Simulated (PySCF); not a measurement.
**C7H8OSi: density, localisation and related maps**

Input

```
{"job": {"kind": "nmr", "xc": "PBE0", "basis": "pcSseg-1"}, "charge": 0, "multiplicity": 1}
C      2.238870    -0.475417    -0.234082
C      2.137986     0.893647    -0.039160
C      0.897602     1.484524     0.134909
C     -0.247857     0.706221     0.114921
C     -0.134692    -0.670271    -0.083323
C      1.101496    -1.266337    -0.257088
C     -1.448974    -1.397337    -0.085641
O     -2.503107    -0.490364     0.121967
Si    -2.079514     1.082782     0.306832
H      3.210425    -0.928719    -0.368346
H      3.032332     1.499993    -0.023571
H      0.820897     2.551424     0.286761
H      1.179378    -2.333703    -0.409349
H     -1.481191    -2.153632     0.708910
H     -1.612887    -1.906289    -1.044055
H     -2.652011     1.874786    -0.777914
H     -2.465749     1.540723     1.638317
```

Launched as:

```sh
OMP_NUM_THREADS=1 python probes_run.py task.json out
```

Geometry: GFN2-xTB.

These are results of PBE0/pcSseg-1, SCF density, gas phase, non-relativistic (PySCF), not measurements.

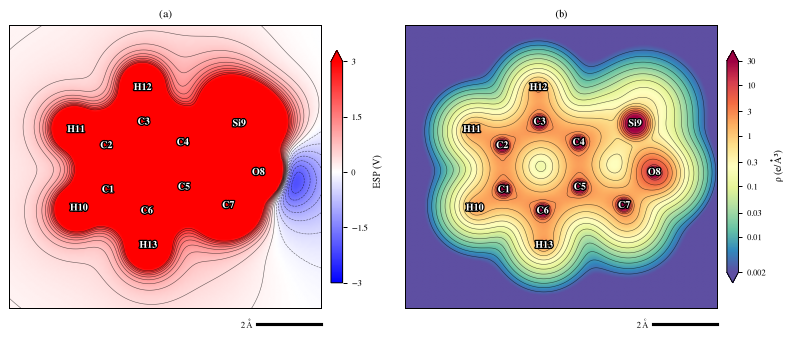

Figure 1. (a) electrostatic potential; (b) electron density on the plane of atoms C2, C1 and H10.

**What do the fields say about this system?**

- Atoms in the plane: C, O, Si and H.
- C–C (1.38 Å): ρ is about 2.1 e/Å³ halfway.
- C–O (1.41 Å): ρ is about 2 e/Å³ halfway, with its minimum of 1.8 e/Å³ about 0.5 Å from C.
- Si–O (1.64 Å): ρ is about 1.2 e/Å³ halfway.
- C–Si (1.88 Å): the density is about 0.94 e/Å³ at the midpoint.
- C–H (1.08 Å): ρ is about 2 e/Å³ halfway.
- In this plane, outside the dense part of the molecule, the potential is most negative (−2.1 V) near O8.

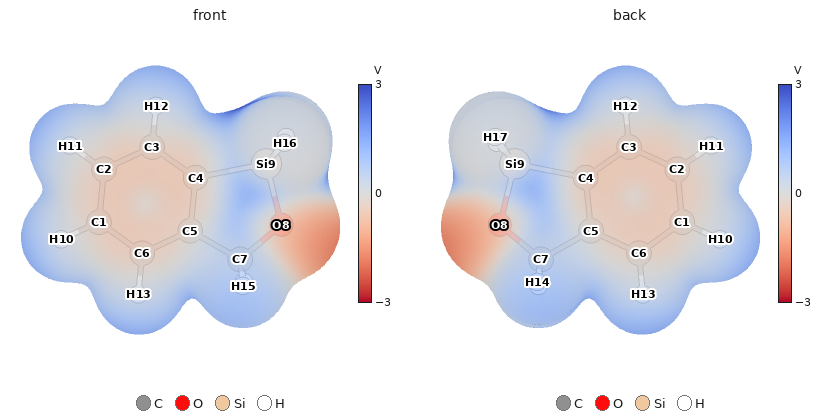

Figure 2. The electrostatic potential painted on the density surface at 0.004 e/bohr³, seen from the front and from behind; red is negative and blue positive.

**Where is the surface potential most negative and most positive?**

The most negative region (about −1.7 V, or −39 kcal/mol for a unit charge) lies over O8, the most positive (about +2.6 V, or +60 kcal/mol for a unit charge) over Si9. O8 is a likely acceptor of a hydrogen bond.

Time and hardware: the PBE0/pcSseg-1 NMR shielding run behind this (17 atoms in its input) took 74 s on one thread of Arm Neoverse N1, with a peak memory of 0.88 GiB. The host was shared with other jobs, which can slow a run.
